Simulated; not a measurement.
# Run report: MnPtS$_{3}$, geometry relaxation (part 1 of 2)

System: MnPtS$_{3}$ (5 atoms in the cell).
Method: DFT PBE, scalar-relativistic, plane waves, PAW, spin-polarised.

The structure was made by a generator, so it may or may not be a known phase. Figures and captions count atoms from 1; the log counts them from 0 in places.

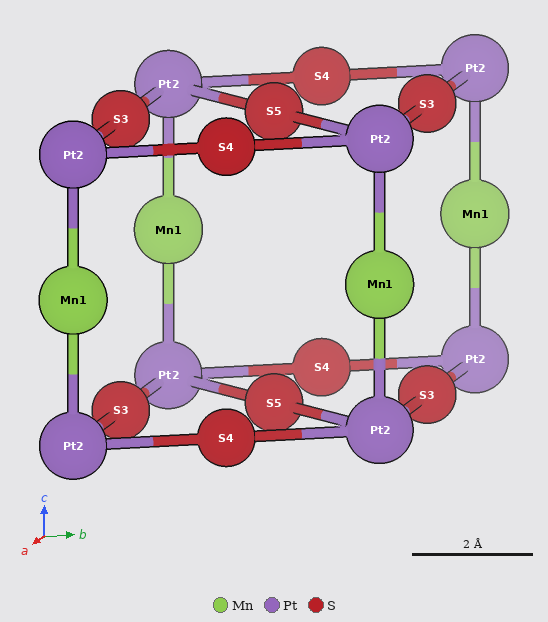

*The starting structure (ball-and-stick view of the cell of the calculation, seen slightly off an axis; atoms are numbered from 1 in the order of the input). An atom can appear more than once, as a periodic image.*

Input
```yaml
crystal:
  lattice:
    - [5.2470501771, 0.0, 0.0]
    - [-2.6235250886, 4.5440787483, 0.0]
    - [0.0, 0.0, 5.0111999936]
  atoms:
    - { symbol: Mn, position: [0.0, 0.0, 0.5], spin: 4.65 }
    - { symbol: Pt, position: [0.0, 0.0, 0.0] }
    - { symbol: S, position: [0.5, 0.0, 0.0] }
    - { symbol: S, position: [0.0, 0.5, 0.0] }
    - { symbol: S, position: [0.5, 0.5, 0.0] }
basis:
  ecutwfc: 420
kpoints:
  mp_grid: { grid: [12, 12, 8] }
hamiltonian:
  xc: pbe
scf:
  occupations: { method: gaussian, width: 0.1 }
output:
  forces: true
  stress: true
  eigenvalues: true
  populations: true
magnetization:
  spin_polarized: true
relax:
  adjacent_minimum: "off"
  f_tol: 0.01
  max_steps: 80
  cell: { stress_tol: 0.05 }
```

Machine: 1 thread of AMD EPYC (Zen 5), 16 GiB of memory available, shared host.

Command:
```bash
dft run input.yaml --threads 1 --pin off --max-ram 2560MiB --backend cpu --events-out ev --progress --plain --runs-dir out
```

Output
```
Engine: dft, x86_64-unknown-linux-gnu
Pseudopotentials: kind: paw
Pseudopotential: Mn, paw, valence charge 15, recommended cutoff 420 eV (normal), Mn.paw
Pseudopotential: Pt, paw, valence charge 18, recommended cutoff 420 eV (normal), Pt.paw
Pseudopotential: S, paw, valence charge 6, recommended cutoff 420 eV (normal), S.paw
Functional definition: PBE
  parameter kappa = 0.804
  parameter beta = 0.06672455060314922
  exchange = pbe_x(kappa = kappa, mu = beta*pi^2/3)
  correlation = pbe_c(beta = beta)
Crystal: 5 atoms, lattice volume = 119.482 Å³
Basis set: ecut = 420 eV, 2363 PW (Γ), exchange–correlation on 72×72×72 points (8 copies of the dense FFT grid, shifted against one another)
Bands: 34, of which v1, the nominal top of the filled ones, is band 26 counted from 1 (25 counted from 0)
Symmetry: 24 space group operations
Space group: P6/mmm (ITA 191), of the structure as read, at distance tolerance 4.9e-5 Å
Magnetic group: BNS 191.233 (UNI 1463), of the structure as read, at distance tolerance 4.9e-5 Å
k-points: 95 of 1152
Non-local potential: Mn, projectors of the file, l = 0: 3, l = 1: 2, l = 2: 3, l = 3: 1
Non-local potential: Pt, projectors of the file, l = 0: 3, l = 1: 2, l = 2: 2, l = 3: 1
Non-local potential: S, projectors of the file, l = 0: 2, l = 1: 2, l = 2: 2
PAW form: soft (Blöchl's): semilocal exchange-correlation on the pseudo side does not see the compensation charge
PAW one-centre angular grid: Mn, 590 points (default); XC on 64 Gauss nodes
PAW one-centre angular grid: Pt, 590 points (default); XC on 64 Gauss nodes
PAW one-centre angular grid: S, 110 points (default); XC on 64 Gauss nodes
Initial density: superposition of atomic densities (chi_scale 0.1, normalization cell, long waves kept (reshape's long-wave potential 0.04 eV rms))
Starting moments: Σ|m| = 4.65 μB on 1 of 5 sites
Initial wavefunctions: pseudopotential atomic-orbital guess
Functional: x = pbe(κ = 0.804, μ = 0.2195149727645171), c = pbe(β = 0.06672455060314922)
SCF iter   1: F=—  HF=-19126.735890 eV  |F-HF|=—  |Δ(HF+E_count)|=         —  Δρ=7.56e-2 (↑6.09e-2 ↓7.56e-2)  dr2=3.38e1  dr2_m=1.33e-1  M=4.551 μB ∫|m|=4.577 μB  β_m=0.30  ethr=3.10e-3  ⟨swp⟩=6.1  Hψ=25406  notcnv=0
Mixer restart at iter 1: flushing history
preconditioner: auto → Kerker (q_TF=auto, 2.367 Å⁻¹)  [metal: Δε(μ)=0.003 eV  Ē_g=6.956 eV  σ=0.100 eV  W_gap=0.02  n_scr=20 (ndim 8)  ℏωp=20.1 eV  f_vac=0.115  D(μ)=6.55/eV (n_scr^D=70)]
spin=Collinear: Kerker preconditioning applied to the charge; magnetization (m = ρ↑ − ρ↓) channel mixes plain (no charge-response kernel on spin).
SCF iter   2: F=—  HF=-19124.499125 eV  |F-HF|=—  |Δ(HF+E_count)|=    2.24e0  Δρ=1.92e-2 (↑1.77e-2 ↓1.92e-2)  dr2=2.20e0  dr2_m=3.28e-2  M=4.897 μB ∫|m|=4.901 μB  β_m=0.33  ethr=3.10e-3  ⟨swp⟩=3.0  Hψ=14840  notcnv=0  defer=289
SCF iter   3: F=—  HF=-19124.333883 eV  |F-HF|=—  |Δ(HF+E_count)|=   1.65e-1  Δρ=1.10e-2 (↑1.02e-2 ↓1.10e-2)  dr2=6.00e-1  dr2_m=1.38e-2  M=4.875 μB ∫|m|=4.882 μB  β_m=0.63  ethr=3.10e-3  ⟨swp⟩=2.1  Hψ=9037  notcnv=0  defer=330
SCF iter   4: F=—  HF=-19124.263973 eV  |F-HF|=—  |Δ(HF+E_count)|=   6.99e-2  Δρ=6.54e-3 (↑3.94e-3 ↓6.54e-3)  dr2=1.48e-1  dr2_m=4.27e-3  M=4.916 μB ∫|m|=4.939 μB  β_m=0.71  ethr=1.18e-3  ⟨swp⟩=2.7  Hψ=11039  notcnv=0  defer=340
SCF iter   5: F=—  HF=-19124.285992 eV  |F-HF|=—  |Δ(HF+E_count)|=         —  Δρ=4.08e-3 (↑1.83e-3 ↓4.08e-3)  dr2=3.92e-2  dr2_m=6.00e-3  M=4.970 μB ∫|m|=4.984 μB  β_m=0.71  ethr=2.90e-4  ⟨swp⟩=2.1  Hψ=10036  notcnv=0  defer=310
Mixer restart at iter 5: flushing history
SCF iter   6: F=—  HF=-19124.291229 eV  |F-HF|=—  |Δ(HF+E_count)|=   5.24e-3  Δρ=1.83e-3 (↑1.83e-3 ↓1.59e-3)  dr2=8.66e-3  dr2_m=1.90e-3  M=4.998 μB ∫|m|=5.008 μB  β_m=0.75  ethr=7.69e-5  ⟨swp⟩=2.0  Hψ=9846  notcnv=0  defer=313
SCF iter   7: F=—  HF=-19124.290992 eV  |F-HF|=—  |Δ(HF+E_count)|=   2.38e-4  Δρ=1.17e-3 (↑5.64e-4 ↓1.17e-3)  dr2=5.83e-3  dr2_m=2.57e-4  M=5.012 μB ∫|m|=5.022 μB  β_m=0.76  ethr=1.70e-5  ⟨swp⟩=2.2  Hψ=11190  notcnv=0  defer=308
SCF iter   8: F=—  HF=-19124.291213 eV  |F-HF|=—  |Δ(HF+E_count)|=   2.21e-4  Δρ=4.34e-4 (↑2.83e-4 ↓4.34e-4)  dr2=6.07e-4  dr2_m=1.10e-5  M=5.020 μB ∫|m|=5.029 μB  β_m=0.82  ethr=1.14e-5  ⟨swp⟩=2.0  Hψ=9207  notcnv=0  defer=308
SCF iter   9: F=—  HF=-19124.291444 eV  |F-HF|=—  |Δ(HF+E_count)|=   2.32e-4  Δρ=2.13e-4 (↑2.13e-4 ↓1.34e-4)  dr2=2.03e-4  dr2_m=1.58e-5  M=5.021 μB ∫|m|=5.030 μB  β_m=0.91  ethr=1.19e-6  ⟨swp⟩=2.0  Hψ=9575  notcnv=0  defer=308
SCF iter  10: F=—  HF=-19124.291570 eV  |F-HF|=—  |Δ(HF+E_count)|=   1.26e-4  Δρ=1.17e-4 (↑9.40e-5 ↓1.17e-4)  dr2=1.27e-4  dr2_m=1.52e-6  M=5.020 μB ∫|m|=5.030 μB  β_m=0.95  ethr=3.99e-7  ⟨swp⟩=1.8  Hψ=8167  notcnv=0  defer=308
SCF iter  11: F=—  HF=-19124.291641 eV  |F-HF|=—  |Δ(HF+E_count)|=   7.10e-5  Δρ=4.21e-5 (↑4.03e-5 ↓4.21e-5)  dr2=1.60e-5  dr2_m=1.48e-7  M=5.021 μB ∫|m|=5.030 μB  β_m=0.98  ethr=2.50e-7  ⟨swp⟩=1.9  Hψ=8283  notcnv=0  defer=308
SCF iter  12: F=—  HF=-19124.291652 eV  |F-HF|=—  |Δ(HF+E_count)|=   1.08e-5  Δρ=1.93e-5 (↑1.48e-5 ↓1.93e-5)  dr2=2.35e-6  dr2_m=1.65e-8  M=5.021 μB ∫|m|=5.030 μB  β_m=0.99  ethr=3.15e-8  ⟨swp⟩=2.0  Hψ=9466  notcnv=0  defer=308
SCF iter  13: F=—  HF=-19124.291654 eV  |F-HF|=—  |Δ(HF+E_count)|=   1.55e-6  Δρ=4.73e-6 (↑2.62e-6 ↓4.73e-6)  dr2=5.37e-8  dr2_m=7.53e-9  M=5.022 μB ∫|m|=5.031 μB  β_m=0.99  ethr=4.61e-9  ⟨swp⟩=2.1  Hψ=8818  notcnv=0  defer=308
SCF iter  14: F=-19124.291654 eV  HF=-19124.291654 eV  |F-HF|=1.78e-9  |Δ(HF+E_count)|=   1.15e-7  Δρ=2.89e-6 (↑9.56e-7 ↓2.89e-6)  dr2=1.63e-8  dr2_m=1.78e-9  M=5.022 μB ∫|m|=5.031 μB  ethr=1.05e-10  ⟨swp⟩=8.3  Hψ=27956  notcnv=0
SCF 1 converged in 14 iterations: F = -19124.291654 eV  dr2 = 1.63e-8
  greatest PAW one-centre occupation: 1.004 electrons in one spin orbital (limit 2), on the Mn atom at site 0 (counted from 0), in its partial waves of l = 1
relax step   1: F+E_penalty+E_count = -19124.29165363 eV  Δ(F+E_penalty+E_count) = +0.000e0 eV  max|allowed force component| = 3.287e-30 eV/Å  Δτ_max = 0.0000 Å  P = -0.100 GPa  Ω = 119.482 Å³  (14 SCF iters, dr2 threshold 1.00e-7 eV, accepted)
Crystal: 5 atoms, lattice volume = 119.258 Å³
Basis set: ecut = 420 eV, 2339 PW (Γ), exchange–correlation on 72×72×72 points (8 copies of the dense FFT grid, shifted against one another)
Initial density: handed on by an earlier stage of this run
Starting moments: Σ|m| = 4.65 μB on 1 of 5 sites; this step starts from the density that it was given
Initial wavefunctions: those handed on with the density
iter 1 solved again at ethr=7.04e-8 eV; its pass at ethr=3.10e-3 eV (dr2=3.59e-5 eV) is discarded
SCF iter   1: F=—  HF=-19124.291764 eV  |F-HF|=—  |Δ(HF+E_count)|=         —  Δρ=9.31e-5 (↑6.50e-5 ↓9.31e-5)  dr2=5.25e-5  dr2_m=1.12e-6  M=5.021 μB ∫|m|=5.030 μB  β_m=0.65  ethr=7.04e-8  ⟨swp⟩=2.8  Hψ=30238  notcnv=0
preconditioner: auto → none  [metal: Δε(μ)=0.010 eV  Ē_g=7.288 eV  σ=0.100 eV  W_gap=0.05  n_scr=20 (ndim 8)  ℏωp=20.1 eV  f_vac=0.152  D(μ)=2.61/eV (n_scr^D=20)]
SCF iter   2: F=—  HF=-19124.291805 eV  |F-HF|=—  |Δ(HF+E_count)|=   4.12e-5  Δρ=1.73e-4 (↑1.73e-4 ↓1.33e-4)  dr2=1.87e-4  dr2_m=1.86e-6  M=5.019 μB ∫|m|=5.028 μB  β_m=0.27  ethr=7.04e-8  ⟨swp⟩=2.2  Hψ=11009  notcnv=0  recentre
SCF iter   3: F=—  HF=-19124.291766 eV  |F-HF|=—  |Δ(HF+E_count)|=   4.00e-5  Δρ=3.57e-5 (↑3.12e-5 ↓3.57e-5)  dr2=1.27e-6  dr2_m=7.73e-7  M=5.020 μB ∫|m|=5.029 μB  β_m=0.34  ethr=7.04e-8  ⟨swp⟩=2.0  Hψ=10926  notcnv=0
SCF iter   4: F=—  HF=-19124.291767 eV  |F-HF|=—  |Δ(HF+E_count)|=   1.72e-6  Δρ=2.42e-5 (↑2.00e-5 ↓2.42e-5)  dr2=5.88e-7  dr2_m=3.86e-7  M=5.020 μB ∫|m|=5.029 μB  β_m=0.44  ethr=2.49e-9  ⟨swp⟩=2.1  Hψ=8626  notcnv=0
SCF iter   5: F=—  HF=-19124.291770 eV  |F-HF|=—  |Δ(HF+E_count)|=   2.73e-6  Δρ=1.83e-5 (↑1.06e-5 ↓1.83e-5)  dr2=1.11e-7  dr2_m=2.11e-7  M=5.019 μB ∫|m|=5.029 μB  β_m=0.72  ethr=1.15e-9  ⟨swp⟩=2.1  Hψ=9945  notcnv=0
SCF iter   6: F=—  HF=-19124.291771 eV  |F-HF|=—  |Δ(HF+E_count)|=   6.71e-7  Δρ=1.18e-5 (↑7.51e-6 ↓1.18e-5)  dr2=3.86e-8  dr2_m=9.61e-8  M=5.019 μB ∫|m|=5.028 μB  β_m=0.86  ethr=2.17e-10  ⟨swp⟩=2.2  Hψ=11040  notcnv=0
SCF iter   7: F=—  HF=-19124.291771 eV  |F-HF|=—  |Δ(HF+E_count)|=   4.55e-7  Δρ=1.41e-6 (↑1.41e-6 ↓1.19e-6)  dr2=4.17e-9  dr2_m=8.82e-10  M=5.019 μB ∫|m|=5.028 μB  β_m=0.80  ethr=7.56e-11  ⟨swp⟩=2.6  Hψ=12208  notcnv=0
SCF iter   8: F=-19124.291771 eV  HF=-19124.291771 eV  |F-HF|=3.60e-10  |Δ(HF+E_count)|=  4.26e-10  Δρ=6.38e-7 (↑3.11e-7 ↓6.38e-7)  dr2=6.62e-10  dr2_m=1.36e-10  M=5.019 μB ∫|m|=5.028 μB  ethr=8.18e-12  ⟨swp⟩=1.9  Hψ=18467  notcnv=0
SCF 2 converged in 8 iterations: F = -19124.291771 eV  dr2 = 6.62e-10
relax step   2: F+E_penalty+E_count = -19124.29177113 eV  Δ(F+E_penalty+E_count) = -1.175e-4 eV  max|allowed force component| = 1.630e-30 eV/Å  Δτ_max = 0.0000 Å  P = +0.004 GPa  Ω = 119.258 Å³  energy of the carried Pulay correction = +3.215e-5 eV  (8 SCF iters, dr2 threshold 5.70e-8 eV, accepted)
Initial wavefunctions: pseudopotential atomic-orbital guess (no wavefunctions were taken with the density)
iter 1 solved again at ethr=1.54e-7 eV; its pass at ethr=3.10e-3 eV (dr2=7.87e-5 eV) is discarded
SCF iter   1: F=—  HF=-19124.291740 eV  |F-HF|=—  |Δ(HF+E_count)|=         —  Δρ=1.81e-6 (↑1.21e-6 ↓1.81e-6)  dr2=2.06e-9  dr2_m=4.95e-10  M=5.019 μB ∫|m|=5.028 μB  β_m=0.65  ethr=1.54e-7  ⟨swp⟩=3.7  Hψ=45230  notcnv=0
eigensolver tolerance schedule: the retry pair's looser diagonalisation over-reported the residual by 38142.65 of it (diagonalisation noise at an unbounded share of the residual, at the tolerance the schedule requests for it); recorded, not acted on — ethr = c·dr2/N_el stays at c = 1.0e-1
preconditioner: auto → none  [metal: Δε(μ)=0.010 eV  Ē_g=7.289 eV  σ=0.100 eV  W_gap=0.06  n_scr=20 (ndim 8)  ℏωp=20.1 eV  f_vac=0.152  D(μ)=2.62/eV (n_scr^D=20)]
SCF iter   2: F=—  HF=-19124.291739 eV  |F-HF|=—  |Δ(HF+E_count)|=   7.81e-7  Δρ=6.15e-7 (↑4.69e-7 ↓6.15e-7)  dr2=6.12e-10  dr2_m=9.18e-11  M=5.019 μB ∫|m|=5.028 μB  β_m=0.52  ethr=4.04e-12  ⟨swp⟩=3.8  Hψ=16048  notcnv=0
SCF iter   3: F=—  HF=-19124.291739 eV  |F-HF|=—  |Δ(HF+E_count)|=  4.73e-10  Δρ=4.48e-7 (↑4.25e-7 ↓4.48e-7)  dr2=1.06e-9  dr2_m=4.69e-11  M=5.019 μB ∫|m|=5.028 μB  β_m=0.45  ethr=1.20e-12  ⟨swp⟩=2.0  Hψ=9539  notcnv=0
SCF iter   4: F=—  HF=-19124.291739 eV  |F-HF|=—  |Δ(HF+E_count)|=  6.18e-11  Δρ=2.80e-7 (↑2.11e-7 ↓2.80e-7)  dr2=1.63e-10  dr2_m=3.71e-11  M=5.019 μB ∫|m|=5.028 μB  β_m=0.47  ethr=1.20e-12  ⟨swp⟩=2.0  Hψ=9073  notcnv=0
SCF iter   5: F=—  HF=-19124.291739 eV  |F-HF|=—  |Δ(HF+E_count)|=  1.71e-10  Δρ=2.16e-7 (↑1.29e-7 ↓2.16e-7)  dr2=3.44e-11  dr2_m=2.83e-11  M=5.019 μB ∫|m|=5.028 μB  β_m=0.73  ethr=1.00e-12  ⟨swp⟩=1.1  Hψ=6476  notcnv=0
SCF iter   6: F=—  HF=-19124.291739 eV  |F-HF|=—  |Δ(HF+E_count)|=  1.75e-10  Δρ=1.72e-7 (↑1.72e-7 ↓1.08e-7)  dr2=3.03e-11  dr2_m=1.82e-11  M=5.019 μB ∫|m|=5.028 μB  β_m=0.84  ethr=1.00e-12  ⟨swp⟩=1.6  Hψ=7543  notcnv=0
SCF iter   7: F=-19124.291739 eV  HF=-19124.291739 eV  |F-HF|=2.91e-11  |Δ(HF+E_count)|=  7.64e-11  Δρ=1.18e-7 (↑1.18e-7 ↓9.07e-8)  dr2=3.93e-11  dr2_m=9.26e-13  M=5.019 μB ∫|m|=5.028 μB  ethr=1.00e-12  ⟨swp⟩=3.0  Hψ=22596  notcnv=0
SCF 3 converged in 7 iterations: F = -19124.291739 eV  dr2 = 3.93e-11
relax step   3: F+E_penalty+E_count = -19124.29173912 eV  Δ(F+E_penalty+E_count) = +3.200e-5 eV  max|allowed force component| = 4.102e-30 eV/Å  Δτ_max = 0.0000 Å  P = +0.005 GPa  Ω = 119.258 Å³  stress off target by 9.18e-3 GPa  SCF on the basis re-selected at this cell (its energy is not comparable with the rows above)  (7 SCF iters)
```

Run time: the PBE cell relaxation behind this (5 atoms in its input) needed 47 s on one thread of AMD EPYC 9R45 (Zen 5). The machine was shared, so the time is rough. The program was a development build.
